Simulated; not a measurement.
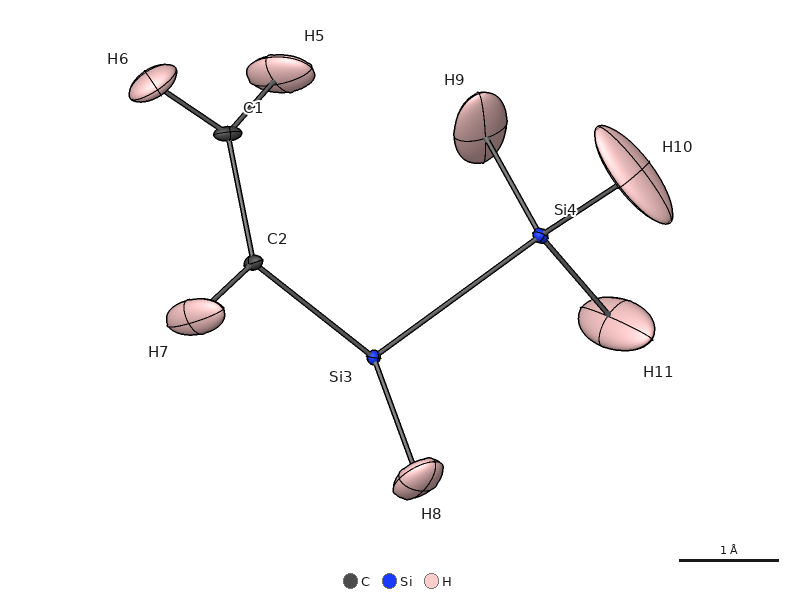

Displacement ellipsoids at the 50 % level, from the internal vibrations of the free molecule (harmonic, no overall translation or rotation; no half-axis is drawn under 0.075 Å). Charge 0, doublet. Vibrations computed with UKS PBE0-D4/def2-TZVP. Temperature: 100 K.

Give the displacement parameters, one line for each set of equivalent atoms.

| atom | U_eq (Å²) | rms amplitudes (Å) |
| --- | --- | --- |
| C1 | 0.0045 | 0.033, 0.057, 0.097 |
| C2 | 0.0031 | 0.032, 0.049, 0.077 |
| Si3 | 0.0014 | 0.025, 0.034, 0.048 |
| Si4 | 0.0013 | 0.018, 0.024, 0.055 |
| H5 | 0.0340 | 0.089, 0.171, 0.255 |
| H6 | 0.0211 | 0.090, 0.153, 0.178 |
| H7 | 0.0295 | 0.085, 0.127, 0.255 |
| H8 | 0.0255 | 0.095, 0.156, 0.208 |
| H9 | 0.0628 | 0.090, 0.184, 0.382 |
| H10 | 0.0645 | 0.087, 0.177, 0.393 |
| H11 | 0.0631 | 0.098, 0.177, 0.385 |

The PBE0-D4/def2-TZVP vibrational analysis behind this (11 atoms in its input) took 82 s of wall time on 4 threads of Intel Xeon 6975P-C. The host was shared, so the time is rough. The program was a development build.
